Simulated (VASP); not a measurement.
# Ta3Re7: core-level shifts, part 4 of 5

Wanted: the chemical shifts that photoemission would resolve in Ta3Re7.

VASP 6.6.1, plane waves and PAW; the level of theory is named at each step.

So far. Step 2 (Relaxation): The forces on the free atoms are under 0.05 eV/Å, while the fixed ones keep up to 0.096 eV/Å.

## 4. Core hole, atom Re7

This step: final-state core hole with the electron kept at the Fermi level, PBEsol; plane waves and PAW (Re, Ta_pv, Re) (VASP 6.6.1).

System of this step: Ta3Re7. The cell holds 20 atoms: 14 Re and 6 Ta. Cell: a = 5.540 Å, b = 5.540 Å, c = 22.960 Å, α = 90.0°, β = 90.0°, γ = 60.0°. It derives from Re. Ta replaces host atoms (three quarters in the top layer, both faces). Vacuum lies along c.

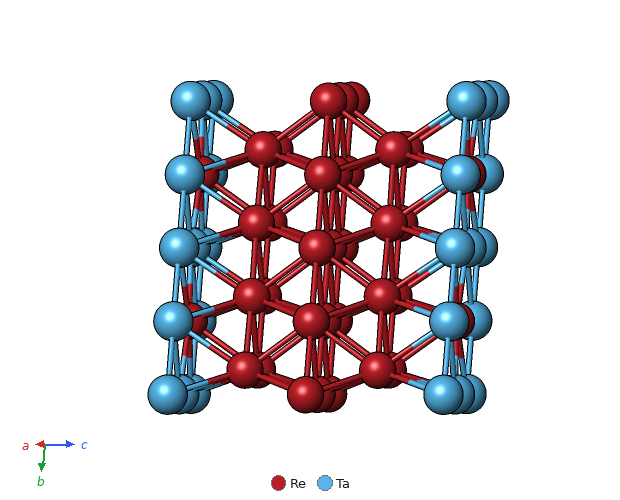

The cell of this step (rhenium red, tantalum blue). 1×2×1 cells are drawn. Some periodic images of atoms are drawn too.

A core electron of Re7 (4f) is moved to the Fermi level; this atom comes first in POSCAR as a species of its own.

File INCAR:

```
SYSTEM = Ta3Re7
PREC = Normal
ENCUT = 330
EDIFF = 1E-05
NELM = 120
ISMEAR = 0
SIGMA = 0.1
LREAL = Auto
ALGO = Fast
GGA = PS
NBANDS = 102
LASPH = .TRUE.
LWAVE = .FALSE.
LCHARG = .FALSE.
KPAR = 2
NCORE = 4
ICORELEVEL = 2
CLNT = 1
CLN = 4
CLL = 3
CLZ = 1
ISIF = 0
```

File POSCAR:

```
Ta3Re7
1.0
    5.5400000000      0.0000000000      0.0000000000
    2.7700000000      4.7977807370      0.0000000000
    0.0000000000      0.0000000000     22.9600000000
Re Ta Re
1 6 13
Direct
    0.5000000000      0.5000000000      0.6925717406
    0.9997636004      0.9997636004      0.6987691955
    0.5004727992      0.9997636004      0.6987691955
    0.9997636004      0.5004727992      0.6987691955
    0.9997636004      0.9997636004      0.3012308045
    0.5004727992      0.9997636004      0.3012308045
    0.9997636004      0.5004727992      0.3012308045
    0.8349363453      0.3325318269      0.5941365384
    0.3325318269      0.3325318269      0.5941365384
    0.8333333330      0.8333333330      0.5956696891
    0.3325318269      0.8349363453      0.5941365384
    0.0000000000      0.0000000000      0.5000000000
    0.5000000000      0.0000000000      0.5000000000
    0.0000000000      0.5000000000      0.5000000000
    0.5000000000      0.5000000000      0.5000000000
    0.8349363453      0.3325318269      0.4058634616
    0.3325318269      0.3325318269      0.4058634616
    0.8333333330      0.8333333330      0.4043303109
    0.3325318269      0.8349363453      0.4058634616
    0.5000000000      0.5000000000      0.3074282594
```

File KPOINTS:

```
Automatic mesh
0
Gamma
4 4 1
0 0 0
```

Potentials, in the order of the species: Re, Ta_pv and Re (PBE family, release 64).

Command:

```sh
> mpirun -np 8 vasp_std
```

What it wrote:

```text
[banner, memory and clock lines left out]
running    8 mpi-ranks, on    1 nodes
 distrk:  each k-point on    4 cores,    2 groups
 distr:  one band on    4 cores,    1 groups

 POSCAR found type information on POSCAR ReTaRe
 POSCAR found :  3 types and      20 ions
 [... a notice as in an earlier step ...]

 LDA part: xc-table for (Slater+PW92), standard interpolation
 POSCAR, INCAR and KPOINTS ok, starting setup
 FFT: planning ... GRIDC
 FFT: planning ... GRID_SOFT
 FFT: planning ... GRID
 WAVECAR not read
 entering main loop
       N       E                     dE             d eps       ncg     rms          rms(c)
DAV:   1     0.190307325480E+04    0.19031E+04   -0.54855E+04  1336   0.134E+03
DAV:   2    -0.751930482513E+01   -0.19106E+04   -0.17724E+04  1480   0.150E+03
DAV:   3    -0.273019014306E+03   -0.26550E+03   -0.24944E+03  1632   0.498E+02
DAV:   4    -0.315482055750E+03   -0.42463E+02   -0.38538E+02  1632   0.199E+02
DAV:   5    -0.324910466563E+03   -0.94284E+01   -0.87348E+01  1632   0.794E+01    0.173E+02
RMM:   6    -0.358681692093E+03   -0.33771E+02   -0.25448E+01   913   0.797E+01    0.690E+01
RMM:   7    -0.636828279190E+03   -0.27815E+03   -0.41780E+02  1497   0.193E+02    0.273E+02
RMM:   8    -0.614273524898E+03    0.22555E+02   -0.31695E+02  1555   0.807E+01    0.186E+02
RMM:   9    -0.507291075842E+03    0.10698E+03   -0.11283E+02  1424   0.690E+01    0.116E+02
RMM:  10    -0.327256631345E+03    0.18003E+03   -0.20564E+01  1135   0.616E+01    0.318E+01
RMM:  11    -0.311293046465E+03    0.15964E+02   -0.67248E+01  1510   0.270E+01    0.296E+01
RMM:  12    -0.308302160237E+03    0.29909E+01   -0.16443E+01  1547   0.138E+01    0.381E+01
RMM:  13    -0.310486371860E+03   -0.21842E+01   -0.69328E+00  1556   0.784E+00    0.384E+01
RMM:  14    -0.323524649668E+03   -0.13038E+02   -0.46972E+00  1507   0.877E+00    0.381E+01
RMM:  15    -0.316615515976E+03    0.69091E+01   -0.10528E+01  1540   0.124E+01    0.391E+01
RMM:  16    -0.312317465820E+03    0.42981E+01   -0.10771E+01  1518   0.708E+00    0.379E+01
RMM:  17    -0.311381207504E+03    0.93626E+00   -0.63651E+00  1534   0.545E+00    0.326E+01
RMM:  18    -0.308230932494E+03    0.31503E+01   -0.24934E+00  1431   0.628E+00    0.265E+01
RMM:  19    -0.307448605839E+03    0.78233E+00   -0.35884E+00  1505   0.445E+00    0.240E+01
RMM:  20    -0.306527477912E+03    0.92113E+00   -0.24660E+00  1505   0.437E+00    0.187E+01
RMM:  21    -0.304987189154E+03    0.15403E+01   -0.14805E+00  1461   0.348E+00    0.168E+01
RMM:  22    -0.303884583577E+03    0.11026E+01   -0.11183E+00  1461   0.383E+00    0.158E+01
RMM:  23    -0.304646187421E+03   -0.76160E+00   -0.12291E+00  1492   0.284E+00    0.122E+01
RMM:  24    -0.303988605083E+03    0.65758E+00   -0.60736E-01  1505   0.186E+00    0.116E+01
RMM:  25    -0.303215957059E+03    0.77265E+00   -0.80807E-01  1520   0.316E+00    0.862E+00
RMM:  26    -0.303040016152E+03    0.17594E+00   -0.50670E-01  1523   0.158E+00    0.806E+00
RMM:  27    -0.303010532332E+03    0.29484E-01   -0.29893E-01  1542   0.105E+00    0.643E+00
RMM:  28    -0.303066983493E+03   -0.56451E-01   -0.13015E-01  1436   0.937E-01    0.551E+00
RMM:  29    -0.303009248896E+03    0.57735E-01   -0.19268E-01  1491   0.101E+00    0.327E+00
RMM:  30    -0.302988290930E+03    0.20958E-01   -0.12941E-01  1528   0.764E-01    0.189E+00
[...]
RMM:  42    -0.302979266651E+03   -0.16409E-03   -0.18312E-03   969   0.112E-01    0.800E-02
RMM:  43    -0.302979405133E+03   -0.13848E-03   -0.13552E-03   982   0.967E-02    0.738E-02
RMM:  44    -0.302979490212E+03   -0.85079E-04   -0.87808E-04   928   0.979E-02    0.758E-02
RMM:  45    -0.302979562316E+03   -0.72104E-04   -0.67869E-04   903   0.112E-01    0.821E-02
RMM:  46    -0.302979604666E+03   -0.42350E-04   -0.42976E-04   811   0.109E-01    0.715E-02
RMM:  47    -0.302979659346E+03   -0.54680E-04   -0.35605E-04   812   0.124E-01    0.619E-02
RMM:  48    -0.302979697873E+03   -0.38527E-04   -0.24900E-04   832   0.134E-01    0.523E-02
RMM:  49    -0.302979729257E+03   -0.31384E-04   -0.21576E-04   856   0.148E-01    0.447E-02
RMM:  50    -0.302979744760E+03   -0.15502E-04   -0.13774E-04   845   0.141E-01    0.312E-02
RMM:  51    -0.302979751896E+03   -0.71366E-05   -0.11997E-04   772   0.125E-01    0.222E-02
RMM:  52    -0.302979768482E+03   -0.16586E-04   -0.94677E-05   787   0.119E-01    0.256E-02
RMM:  53    -0.302979773747E+03   -0.52651E-05   -0.69184E-05   772   0.119E-01
   1 F= -.30297977E+03 E0= -.30290709E+03  d E =-.145359E+00
```

It took 1.7 min on 8 MPI ranks of Intel Xeon Platinum 8259CL at 2.50GHz (Skylake/Cascade Lake), shared host; peak memory 1.5 GiB; 11 min of CPU time.

From OUTCAR (step 4):

```text
 Subroutine GETGRP returns: Found  6 space group operations
 (whereof  2 operations were pure point group operations)

The static configuration has the point symmetry C_1h.
 The point group associated with its full space group is C_3v.

 Found      4 irreducible k-points:

   NELECT =     165.0000    total number of electrons

 the core state eigenenergies are
   1-  1s -71656.9360  2s -12440.4572  2p -10856.6961  3s  -2896.8736  3p  -2430.0492
       3d  -1902.0064  4s   -613.9790  4p   -459.8582  4d   -266.9561  4f    -52.1517
       5s    -83.5880  5p    -43.6538
   2-  1s -67336.3438  2s -11562.0736  2p -10129.2530  3s  -2643.6014  3p  -2217.6439
       3d  -1721.3764  4s   -533.6599  4p   -393.9771  4d   -215.3668  4f    -18.0028
       5s    -66.2022
   3-  1s -67336.3438  2s -11562.0736  2p -10129.2530  3s  -2643.6014  3p  -2217.6439
       3d  -1721.3764  4s   -533.6599  4p   -393.9771  4d   -215.3668  4f    -18.0028
       5s    -66.2022
   4-  1s -67336.3438  2s -11562.0736  2p -10129.2530  3s  -2643.6014  3p  -2217.6439
       3d  -1721.3764  4s   -533.6599  4p   -393.9771  4d   -215.3668  4f    -18.0028
       5s    -66.2022
   5-  1s -67336.2223  2s -11561.9519  2p -10129.1311  3s  -2643.4843  3p  -2217.5268
       3d  -1721.2586  4s   -533.5499  4p   -393.8678  4d   -215.2583  4f    -17.8982
       5s    -66.1125
   6-  1s -67336.2223  2s -11561.9519  2p -10129.1311  3s  -2643.4843  3p  -2217.5268
       3d  -1721.2586  4s   -533.5499  4p   -393.8678  4d   -215.2583  4f    -17.8982
       5s    -66.1125
   7-  1s -67336.2223  2s -11561.9519  2p -10129.1311  3s  -2643.4843  3p  -2217.5268
       3d  -1721.2586  4s   -533.5499  4p   -393.8678  4d   -215.2583  4f    -17.8982
       5s    -66.1125
   8-  1s -71628.8780  2s -12412.1360  2p -10828.4301  3s  -2868.8508  3p  -2402.0919
       3d  -1873.8399  4s   -593.6330  4p   -440.5796  4d   -248.7731  4f    -35.8762
       5s    -78.6082  5p    -40.4239
   9-  1s -71628.8780  2s -12412.1360  2p -10828.4301  3s  -2868.8508  3p  -2402.0919
       3d  -1873.8399  4s   -593.6330  4p   -440.5796  4d   -248.7731  4f    -35.8762
       5s    -78.6082  5p    -40.4239
  10-  1s -71628.8070  2s -12412.0672  2p -10828.3611  3s  -2868.7823  3p  -2402.0234
       3d  -1873.7714  4s   -593.5650  4p   -440.5116  4d   -248.7053  4f    -35.8085
       5s    -78.5412  5p    -40.3561
  11-  1s -71628.8780  2s -12412.1360  2p -10828.4301  3s  -2868.8508  3p  -2402.0919
       3d  -1873.8399  4s   -593.6330  4p   -440.5796  4d   -248.7731  4f    -35.8762
       5s    -78.6082  5p    -40.4239
  12-  1s -71628.5483  2s -12411.8159  2p -10828.1088  3s  -2868.5471  3p  -2401.7882
       3d  -1873.5340  4s   -593.3538  4p   -440.3030  4d   -248.4994  4f    -35.6114
       5s    -78.3945  5p    -40.2416
  13-  1s -71628.5483  2s -12411.8159  2p -10828.1088  3s  -2868.5471  3p  -2401.7882
       3d  -1873.5340  4s   -593.3538  4p   -440.3030  4d   -248.4994  4f    -35.6114
       5s    -78.3945  5p    -40.2416
[...]
3d  -1873.5097  4s   -593.3002  4p   -440.2460  4d   -248.4376  4f    -35.5383
       5s    -78.2630  5p    -40.0884

 E-fermi :   1.2127

 k-point     1 :       0.0000    0.0000    0.0000
  band No.  band energies     occupation
    ...
     75       1.1347      1.72969
     76       1.1974      1.17099
     77       1.1974      1.17099
     78       1.2386      0.71365
     79       1.2538      0.56029
     80       1.4635      0.00039
     81       1.4635      0.00039
     82       1.4951      0.00007
     83       1.4951      0.00007
     84       1.7812      0.00000
    ...

 k-point     2 :       0.2500    0.0000    0.0000
  band No.  band energies     occupation
    ...
     78       0.9882      1.99850
     79       1.0045      1.99676
     80       1.1581      1.55986
     81       1.2382      0.71783
     82       1.2454      0.64278
     83       1.3108      0.16525
     84       1.7254      0.00000
     85       1.7601      0.00000
     86       1.9151      0.00000
     87       1.9420      0.00000
    ...

 POSITION                                       TOTAL-FORCE (eV/Angst)
 -----------------------------------------------------------------------------------
      4.15500      2.39889     15.90145         0.000000      0.000000     -0.474262
      8.30804      4.79665     16.04374        -0.059165     -0.034159     -0.221216
      5.54196      4.79665     16.04374         0.059165     -0.034159     -0.221216
      6.92500      2.40116     16.04374         0.000000      0.068318     -0.221216
      8.30804      4.79665      6.91626        -0.005992     -0.003460     -0.013866
      5.54196      4.79665      6.91626         0.005992     -0.003460     -0.013866
      6.92500      2.40116      6.91626         0.000000      0.006920     -0.013866
      5.54666      1.59541     13.64137        -0.068131      0.039336      0.402701
      2.76334      1.59541     13.64137         0.068131      0.039336      0.402701
      6.92500      3.99815     13.67658         0.000000      0.000000      0.203103
      4.15500      4.00584     13.64137         0.000000     -0.078671      0.402701
      0.00000      0.00000     11.48000        -0.046429     -0.026806     -0.012281
      2.77000      0.00000     11.48000         0.046429     -0.026806     -0.012281
      1.38500      2.39889     11.48000         0.000000      0.053611     -0.012281
      4.15500      2.39889     11.48000         0.000000      0.000000     -0.178087
      5.54666      1.59541      9.31863        -0.004148      0.002395      0.022111
      2.76334      1.59541      9.31863         0.004148      0.002395      0.022111
      6.92500      3.99815      9.28342         0.000000      0.000000     -0.005661
      4.15500      4.00584      9.31863         0.000000     -0.004789      0.022111
      4.15500      2.39889      7.05855         0.000000      0.000000     -0.077439
 -----------------------------------------------------------------------------------
    total drift:                                0.000001      0.000001      0.014418

  FREE ENERGIE OF THE ION-ELECTRON SYSTEM (eV)
  ---------------------------------------------------
  free  energy   TOTEN  =      -302.9797737470 eV

  energy  without entropy=     -302.8344146553  energy(sigma->0) =     -302.90709420

[... 6 parts as in an earlier step ...]

[... 3 further parts left out ...]
```

This run has no spin polarisation. The data sets Re and Re keep the semicore shell frozen, which is cheaper and a little less accurate.

This step gave:

* free energy (TOTEN): -302.9798 eV
* energy at zero smearing: -302.9071 eV
* Fermi energy: 1.213 eV

This is the reference for holes on Re.

## 5. Core hole, one more run

A run with a slip in its input follows, to show how it looks in the output.

INCAR, as its differences from that of step 4:

```diff
@@ -4,3 +4,3 @@
 EDIFF = 1E-05
-NELM = 120
+NELM = 5
 ISMEAR = 0
```

POSCAR is that of step 4.

KPOINTS is that of step 4.

Command:

```sh
> mpirun -np 8 vasp_std
```

What it wrote:

```text
[... set-up lines as in an earlier step ...]
 entering main loop
       N       E                     dE             d eps       ncg     rms          rms(c)
[... 4 cycles as in an earlier step ...]
DAV:   5    -0.324910466563E+03   -0.94284E+01   -0.87348E+01  1632   0.794E+01
 -----------------------------------------------------------------------------
|                                                                             |
|           W    W    AA    RRRRR   N    N  II  N    N   GGGG   !!!           |
|           W    W   A  A   R    R  NN   N  II  NN   N  G    G  !!!           |
|           W    W  A    A  R    R  N N  N  II  N N  N  G       !!!           |
|           W WW W  AAAAAA  RRRRR   N  N N  II  N  N N  G  GGG   !            |
|           WW  WW  A    A  R   R   N   NN  II  N   NN  G    G                |
|           W    W  A    A  R    R  N    N  II  N    N   GGGG   !!!           |
|                                                                             |
|     The electronic self-consistency was not achieved in the given           |
|     number of steps (NELM). The forces and other quantities evaluated       |
|     might not be reliable so examine the results carefully. If you find     |
|     spurious results, we suggest increasing NELM, if you were close to      |
|     convergence or switching to a different ALGO or adjusting the           |
|     density mixing parameters otherwise.                                    |
|                                                                             |
 -----------------------------------------------------------------------------

   1 F= -.32491047E+03 E0= -.32486910E+03  d E =-.827381E-01
```

Wall time 13 s (8 MPI ranks); peak memory 1.4 GiB.

Parts of OUTCAR (step 5):

```text
 the core state eigenenergies are
   1-  1s -71669.2149  2s -12452.3744  2p -10868.6633  3s  -2907.9919  3p  -2441.1642
       3d  -1913.2320  4s   -623.8984  4p   -469.6526  4d   -276.6125  4f    -61.4221
       5s    -90.7120  5p    -49.9362
   2-  1s -67335.5521  2s -11561.1411  2p -10128.3278  3s  -2642.6839  3p  -2216.7270
       3d  -1720.4485  4s   -532.7610  4p   -393.0782  4d   -214.4635  4f    -17.0999
       5s    -65.3281
   3-  1s -67335.5521  2s -11561.1411  2p -10128.3278  3s  -2642.6839  3p  -2216.7270
       3d  -1720.4485  4s   -532.7610  4p   -393.0782  4d   -214.4635  4f    -17.0999
       5s    -65.3281
   4-  1s -67335.5521  2s -11561.1411  2p -10128.3278  3s  -2642.6839  3p  -2216.7270
       3d  -1720.4485  4s   -532.7610  4p   -393.0782  4d   -214.4635  4f    -17.0999
       5s    -65.3281
   5-  1s -67335.5154  2s -11561.1044  2p -10128.2911  3s  -2642.6473  3p  -2216.6904
       3d  -1720.4119  4s   -532.7243  4p   -393.0416  4d   -214.4269  4f    -17.0632
       5s    -65.2914
[...]
3d  -1872.2154  4s   -592.1454  4p   -439.1017  4d   -247.3002  4f    -34.4329
       5s    -77.3591  5p    -39.2758

 k-point     1 :       0.0000    0.0000    0.0000
  band No.  band energies     occupation
    ...
     76       0.7713      1.95968
     77       0.8042      1.88701
     78       0.8304      1.77512
     79       0.8854      1.33683
     80       0.9541      0.59267
     81       1.0771      0.02295
     82       1.2536      0.00000
     83       1.3570      0.00000
     84       1.3679      0.00000
     85       1.4648      0.00000
    ...

 POSITION                                       TOTAL-FORCE (eV/Angst)
 -----------------------------------------------------------------------------------
      4.15500      2.39889     15.90145        -0.000000      0.000000     -1.929786
      8.30804      4.79665     16.04374         0.094253      0.054417      0.321546
      5.54196      4.79665     16.04374        -0.094253      0.054417      0.321546
      6.92500      2.40116     16.04374        -0.000000     -0.108834      0.321546
      8.30804      4.79665      6.91626        -0.168987     -0.097565     -0.795198
      5.54196      4.79665      6.91626         0.168987     -0.097565     -0.795198
      6.92500      2.40116      6.91626        -0.000000      0.195129     -0.795198
      5.54666      1.59541     13.64137        -0.921846      0.532228      1.278719
      2.76334      1.59541     13.64137         0.921846      0.532228      1.278719
      6.92500      3.99815     13.67658        -0.000000      0.000000      0.943319
      4.15500      4.00584     13.64137        -0.000000     -1.064456      1.278719
      0.00000      0.00000     11.48000        -0.058755     -0.033922      0.314077
      2.77000      0.00000     11.48000         0.058755     -0.033922      0.314077
      1.38500      2.39889     11.48000        -0.000000      0.067844      0.314077
[...]
-----------------------------------------------------------------------------------
    total drift:                               -0.000005     -0.000003     -0.172171

  FREE ENERGIE OF THE ION-ELECTRON SYSTEM (eV)
  ---------------------------------------------------
  free  energy   TOTEN  =      -324.9104665630 eV

  energy  without entropy=     -324.8277284219  energy(sigma->0) =     -324.86909749

[... 9 parts as in an earlier step ...]

[... 6 further parts left out ...]
[key lines of the parts left out:]
E-fermi :   0.9162
```

The electronic loop ended without reaching EDIFF, so its numbers are not used.

The fault in the input: too few electronic steps (NELM = "5"). Raise NELM, or leave it at its default of 60.

[end of part 4 of 5]

[Lines on the potential files, build, host, timing and source positions are cut from VASP's logs without a mark.]

[Logs are printed without paths, hosts, clocks, repeated set-up lines and the standing remarks that a program may print on its own settings, such as how far it seeks lower states.]

[Hosts, paths, dates, database ids (printed as entryN), source tags and the programs' standing remarks are cut or masked in the printed files.]
